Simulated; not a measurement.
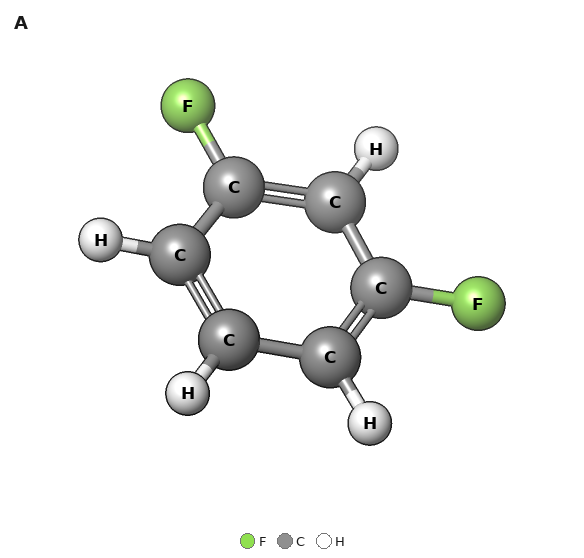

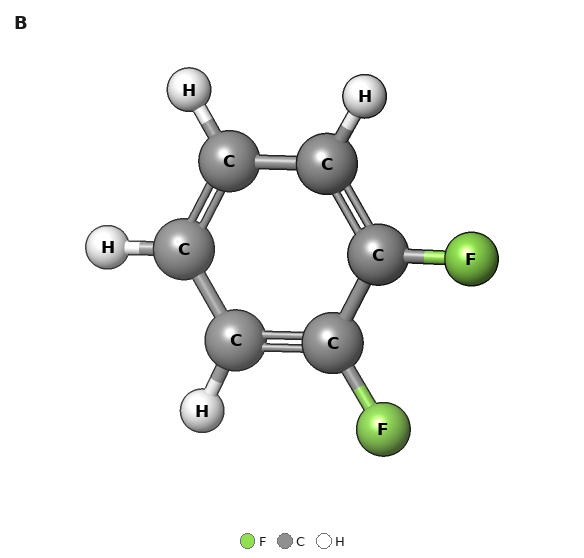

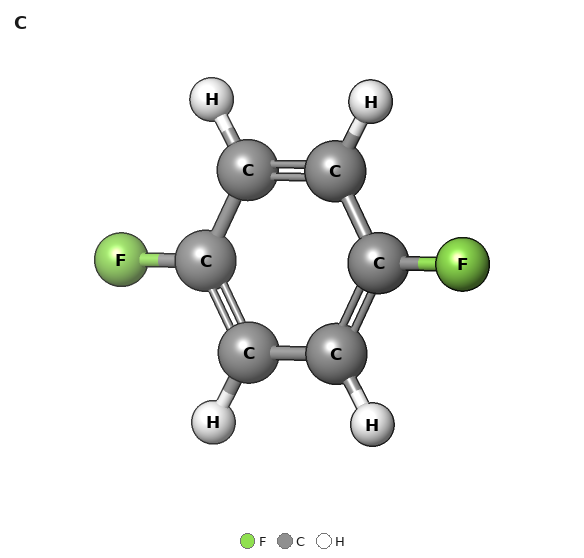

3 stationary structures of one formula. Geometries: PBE-D4/def2-SVP. Electronic energies: PBE-D4/def2-SVP, without zero-point energy. No frequency run is at hand to confirm each as a minimum.

Question: How are they related?

Answer: They are constitutional isomers of C6H4F2: A `Fc1cccc(F)c1`, B `Fc1ccccc1F`, C `Fc1ccc(F)cc1`.

Question: Which structure is the most stable?

Answer: A is lowest; C lies 0.7 kcal/mol above it, B lies 3.8 kcal/mol above it.

Time and hardware: 3 timed runs behind this (inputs of 12 atoms) took 11 to 14 s of wall time each, on 2 threads of AMD EPYC 7R13. The hosts were shared with other jobs. The program was a development build.
